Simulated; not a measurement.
# Simulated STM of Au(110)-(1x3)-Tl surface alloy, part 3 of 3

Aim: Tersoff-Hamann images and vacuum spectra of Au(110)-(1x3)-Tl surface alloy.

Plane-wave DFT, PBE-D3(BJ), built-in PAW (the session's first sound run).

So far, work function, upper face (eV): step 2 (relaxing the slab) 4.34; step 3 (band densities for the images) 4.41.

## Step 5: Varying the input

Level of this step: plane-wave DFT, PBE-D3(BJ), built-in PAW; Tersoff-Hamann images.

Another changed input: it repeats the earlier run that gave the images with scf.mixing.algorithm to msr1, scf.mixing.beta to 0.2 and scf.occupations.method from fermi_dirac to gaussian; its output block differs too.

input.yaml

```yaml
crystal:
  lattice:
    - [12.24, 0.0, 0.0]
    - [0.0, 2.8849956672, 0.0]
    - [0.0, 0.0, 23.2139913345]
  atoms:
    - { symbol: Au, position: [1.7e-09, 0.0, 0.3661584894] }
    - { symbol: Au, position: [0.3333333317, 0.0, 0.3661584894] }
    - { symbol: Au, position: [0.6666666667, 0.0, 0.3661584894] }
    - { symbol: Au, position: [0.1666666667, 0.5, 0.4282976456] }
    - { symbol: Au, position: [0.5000000017, 0.5, 0.4282976456] }
    - { symbol: Au, position: [0.8333333317, 0.5, 0.4282976456] }
    - { symbol: Au, position: [0.0013771778, 0.0, 0.4917495615] }
    - { symbol: Au, position: [0.3319561555, 0.0, 0.4917495615] }
    - { symbol: Au, position: [0.6666666667, 0.0, 0.4966891898] }
    - { symbol: Au, position: [0.1666666667, 0.5, 0.5604841169] }
    - { symbol: Au, position: [0.5039135914, 0.5, 0.5589093532] }
    - { symbol: Au, position: [0.8294197419, 0.5, 0.5589093532] }
    - { symbol: Au, position: [-0.0044673843, 0.0, 0.6160639601] }
    - { symbol: Au, position: [0.3378007176, 0.0, 0.6160639601] }
    - { symbol: Tl, position: [0.6666666667, 0.0, 0.6454762832] }
kpoints:
  mp_grid: { grid: [6, 20, 1] }
hamiltonian:
  xc: pbe
  dispersion: d3bj
scf:
  occupations: { method: gaussian, width: 0.05 }
  convergence: { dr2_threshold: 1.0e-09 }
  n_extra_bands: 30
  mixing: { algorithm: msr1, beta: 0.2 }
efield:
  axis: 3
  dipole_correction: true
  ramp_position: 0.97
  ramp_width: 0.06
output:
  band_densities: [{ e_range: [-0.4, 0] }, { e_range: [0, 0.4] }]
  write_potential: true
  write_density: true
  volumetric_format: npy
```

Run with:

```bash
> dft run input.yaml --threads 4 --pin off --max-ram 12288MiB --backend cpu --events-out ev --progress --plain --runs-dir out
```

Numbers of over 12 decimals in the logs are rounded to 6 here.

The program printed:

```text
[...]
Crystal: 15 atoms, lattice volume = 819.741 Å³
Basis set: ecut = 420 eV, 15985 PW (Γ)
Bands: 170, of which v1, the nominal top of the filled ones, is band 140 counted from 1 (139 counted from 0)
Symmetry: 4 space group operations
[...]
k-points: 44 of 120
[...]
SCF iter   1: F=—  HF=-195537.758068 eV  |F-HF|=—  |Δ(HF+E_count)|=         —  Δρ=2.09e-3  dr2=3.16e-1  ethr=1.77e-3  p=0.093 e·Å  D=2.05e-2 V/Å  ΔV_dip=-0.48 eV  dr2_dipole=8.17e-3  V_vac-E_F(+/−)=4.19/4.67 eV  ⟨swp⟩=7.1  Hψ=30262  notcnv=0  defer=522
[...]
SCF iter  11: F=-195537.763014 eV  HF=-195537.763014 eV  |F-HF|=6.98e-10  |Δ(HF+E_count)|=   7.04e-9  Δρ=2.09e-7  dr2=5.16e-10  ethr=1.00e-12  p=0.118 e·Å  D=2.60e-2 V/Å  ΔV_dip=-0.60 eV  dr2_dipole=5.13e-12  V_vac-E_F(+/−)=4.42/5.02 eV  ⟨swp⟩=17.4  Hψ=33788  notcnv=0
SCF 1 converged in 11 iterations: F = -195537.763014 eV  dr2 = 5.16e-10
[...]
SCF converged after 11 iterations
Free energy (F): -195537.763014 eV
[...]
Internal energy: -195537.757231 eV  (E = F + TS)
E sigma→0 (E₀):  -195537.760122 eV
Entropy (-TS):   -0.005783 eV (-0.386 meV/atom)
Fermi energy:    3.109467 eV
Dipole field:    D = 0.025978 V/Å  (p = 0.117683 e·Å, saw-weighted, corrected)
Work function:   Φ+ = 4.4156 eV   Φ− = 5.0187 eV
[...]
--- Band table (eV; the first three rows and the last of 44) ---
  k-point 0: bands = [... 136 lower, 1.4538, 1.5713, 1.5843, 1.6554, 2.0073, 2.0598, 2.5684, 3.4095, ... 26 higher]
  k-point 1: bands = [... 136 lower, 1.3764, 1.4892, 1.7410, 1.7526, 2.1517, 2.1813, 2.6986, 3.4927, ... 26 higher]
  k-point 2: bands = [... 136 lower, 1.3429, 1.4220, 1.9143, 2.0843, 2.4668, 2.4686, 3.0157, 3.6961, ... 26 higher]
  k-point 43: bands = [... 136 lower, 3.5593, 3.7576, 3.8261, 4.2877, 4.3551, 4.5640, 4.9529, 5.6039, ... 26 higher]
--- Band densities, each state counted as filled ---
  window                                       electrons  max residual (eV)  cut levels
  e_range: [-0.4, 0]                            1.850000             1.4e-6           0
  e_range: [0, 0.4]                             1.883333             1.7e-4           0
```

Wall time 2.8 min (4 threads of AMD EPYC 9R14 (Zen 4), shared host); peak memory 7.2 GiB; 11 min of CPU time.

This step gave:

```yaml
energy_at_zero_smearing: -195537.7601 eV
work_function_upper_face: 4.416 eV
work_function_lower_face: 5.019 eV
dipole_along_the_normal: 0.1177 e·Å
decay_constant_at_minus_0p4_v: 1.134 Å⁻¹
step_between_the_vacuum_levels: -0.6030 eV
```

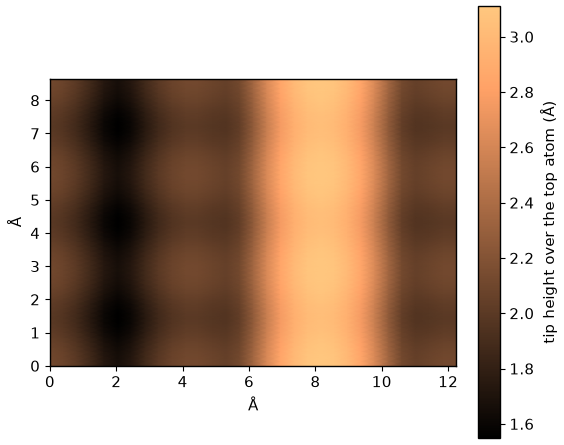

Tip height over the top atom over a1 and a2. Constant current at the density 1.380e-04 e/Å^3, sample bias -0.4 V. The cell is repeated, with its origin at the lower left corner.

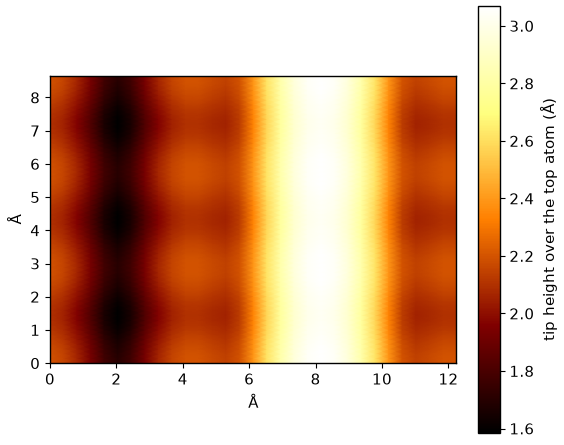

Tip height over the top atom over a1 and a2. Constant current at the density 1.096e-04 e/Å^3, sample bias +0.4 V. The cell is repeated, with its origin at the lower left corner.

```
                                      quantity  this run  earlier run  difference
                work function, upper face (eV)     4.416        4.412      0.0032
                work function, lower face (eV)     5.019        5.015      0.0038
                 dipole along the normal (e·Å)    0.1177       0.1176      1.1e-4
                decay constant at -0.4 V (Å⁻¹)     1.134        1.135     -3.4e-4
corrugation at -0.4 V, setpoint from 2.5 Å (Å)     1.567        1.566      0.0012
                decay constant at +0.4 V (Å⁻¹)     1.115        1.115     -4.5e-4
corrugation at +0.4 V, setpoint from 2.5 Å (Å)     1.485        1.483      0.0016
```

Nothing in the table moves by 0.01 in its unit (for the dipole 0.5 % and 5e-5 e·Å). The run took 11 SCF cycles against 10.

## Step 6: Outcome

```json
{
 "work function": "4.41 eV",
 "filled states, sample bias -0.05 V, setpoint the mean density at 4 Å": "corrugation 1.6 Å, highest over Tl",
 "filled states, sample bias -0.4 V, setpoint the mean density at 2.5 Å": "corrugation 1.6 Å, highest over Tl",
 "filled states, sample bias -0.4 V, setpoint the mean density at 4 Å": "corrugation 1.4 Å, highest over Tl",
 "filled states, sample bias -1.2 V, setpoint the mean density at 2.5 Å": "corrugation 1.3 Å, highest over Tl",
 "filled states, sample bias -1.2 V, setpoint the mean density at 4 Å": "corrugation 1.1 Å, highest over Tl",
 "empty states, sample bias +0.05 V, setpoint the mean density at 2.5 Å": "corrugation 1.1 Å, highest over Tl",
 "empty states, sample bias +0.05 V, setpoint the mean density at 4 Å": "corrugation 0.87 Å, highest over Tl",
 "empty states, sample bias +0.4 V, setpoint the mean density at 2.5 Å": "corrugation 1.5 Å, highest over Tl",
 "empty states, sample bias +0.4 V, setpoint the mean density at 4 Å": "corrugation 1.3 Å, highest over Tl",
 "empty states, sample bias +1.2 V, setpoint the mean density at 2.5 Å": "corrugation 1.1 Å, highest over Tl",
 "empty states, sample bias +1.2 V, setpoint the mean density at 4 Å": "corrugation 0.68 Å, highest over Tl"
}
```

The bright spots lie over Tl in the filled states and over Tl in the empty states, with corrugations from 0.68 to 1.6 Å. Between 3 and 5 Å the density falls as exp(−2κz) with κ from 1.04 to 1.20 Å⁻¹, so the current drops by a factor of 8.0 to 11 per ångström. Windows of 0.1 eV or less hold few states of the mesh, so their images are sensitive to sampling. The Tersoff-Hamann model takes an s-wave tip and leaves out forces between tip and sample. Images nearer than 3 Å are at the edge of what it can describe. The in-plane cell was held at the value typed in, not relaxed. Spin-orbit coupling is left out, which matters for the bands of elements this heavy.

[Logs are printed without paths, hosts, clocks, repeated set-up lines and the standing remarks that a program may print on its own settings, such as how far it seeks lower states.]

[Hosts, paths, dates, database ids (printed as entryN), source tags and the programs' standing remarks are cut or masked in the printed files.]
